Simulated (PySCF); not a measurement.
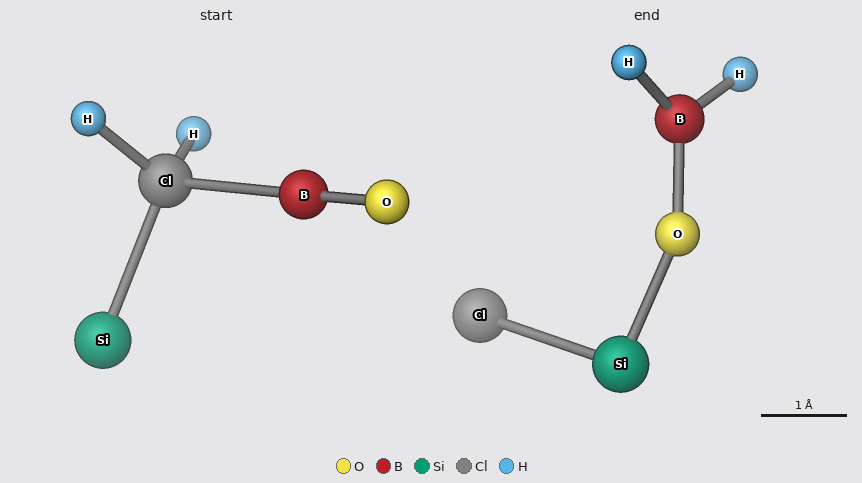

The structure of BSiH2OCl before (left) and after (right) a relaxation, at one scale.

The picture is a ball-and-stick view, seen at a tilt.

Level of theory: PySCF, RKS PBE-D4/def2-SVP, density fitting. 

Summarise the run.

Answer. The relaxation stopped without meeting its thresholds, so the last structure isn't shown to be converged. The energy falls by 325.8 kcal/mol in 89 geometry steps. The atom that moves furthest after the best rigid fit is the Cl atom (2.24 Å). By element the largest moves are Cl 2.24 Å, O 2.04 Å, H 1.78 Å, Si 1.31 Å, B 1.23 Å. Near-neighbour distances that change, for instance: Cl–H 1.330 → 4.217 Å, Cl–H 1.330 → 4.110 Å, O–Si 4.299 → 1.691 Å, B–Cl 1.993 → 3.575 Å. New bonds form, among them: B–H (2.74 → 1.23 Å), O–Si (4.30 → 1.69 Å). Bonds break, among them: B–Cl (1.99 → 3.57 Å), Cl–H (1.33 → 4.11 Å), Cl–H (1.33 → 4.22 Å). Cost: 15 min on 2 threads of Oxide Virtual Turin-like (shared host).
